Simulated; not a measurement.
# Structure of NaI

NaI (space group F4̄3m, No. 216), a = 7.059 Å. Cell and atoms were relaxed with PBEsol.

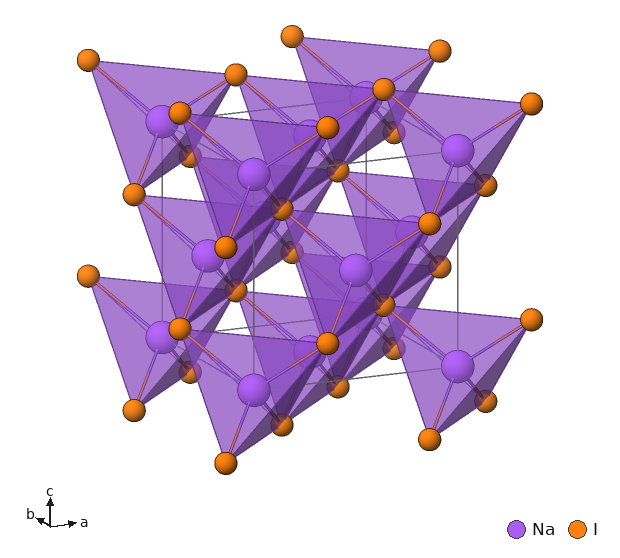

The Na atoms sit inside the shaded polyhedra. The frame is the conventional cell. Atoms beyond the cell are drawn where they complete the neighbours of those inside.

Around each Na lie four I, at the corners of a regular tetrahedron, 3.06 Å away. The NaI₄ tetrahedra share corners with one another. Each I is bound to four Na. The bonds link all atoms into one three-dimensional net.

With 4 formula units in a cell of 351.7 Å³ the density is 2.83 g/cm³. This arrangement was built for the calculation; it isn't taken from a measured crystal.

The run (cell relaxation, PBEsol, NaI, 2 atoms, k-mesh 6×6×6, cutoff 420 eV) took 3.5 s on 4 threads of Intel Xeon 6975P-C (Granite Rapids), shared host.
